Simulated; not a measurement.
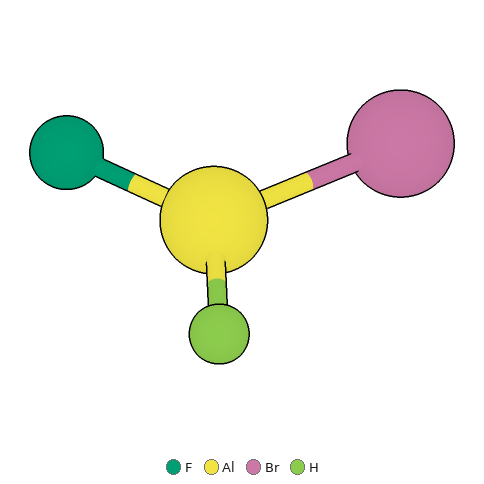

Computed geometry: PBE0-D4/def2-TZVP optimisation. No frequency run is at hand to confirm it as a minimum.

Description:

Formula AlBrFH. SMILES: `[F][AlH][Br]`. The point group is Cs. All atoms lie on one plane. Coordination: 1 Al trigonal planar.

Run time: the PBE0-D4/def2-TZVP relaxation behind this (4 atoms in its input) took 11 s on 2 threads (processor not recorded). The program was a development build.
